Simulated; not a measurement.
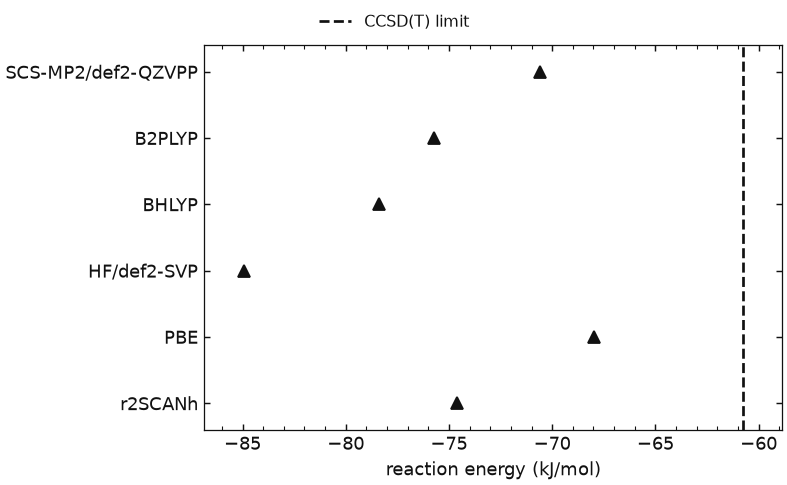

Electronic reaction energy of CH₄F₂Ge ([CH3][GeH]([F])[F]) + HF (F) → GeHF₃ ([F][GeH]([F])[F]) + CH₄ (C) (SMILES in brackets) at several levels (functionals in def2-TZVPP unless a basis is named), isolated molecules at PBE0-D4 triple-zeta geometries, minima by their frequencies, no zero-point or thermal terms. The line is frozen-core CCSD(T) at the basis limit (MP2 extrapolated from triple and quadruple zeta, plus CCSD(T) less MP2 in a smaller set). B2PLYP holds a correlation term that converges slowly with the basis, so part of the distance to the limit is basis error. No dispersion term is added to B2PLYP. The distance of SCS-MP2/def2-QZVPP and HF/def2-SVP to the limit includes basis error. The limit lies 7.7 kJ/mol from CCSD(T)/def2-TZVPP, so the line itself is uncertain by a part of that.

Question: What range do the values span, the line included?

Answer: From −84.9 kJ/mol (HF/def2-SVP) to −60.8 kJ/mol (CCSD(T) limit).

Question: What do zero-point energy and temperature add?

Answer: Zero-point change 3.1 kJ/mol; at 298.15 K and 1 bar the CCSD(T) limit plus thermal terms gives an enthalpy of reaction of −59.3 and a free energy of −54.0 kJ/mol (harmonic PBE0-D4 modes, ideal gas).

Note: no scalar relativity up to krypton; outer-core shells are correlated without core-valence functions, which makes the correlated values less sure.
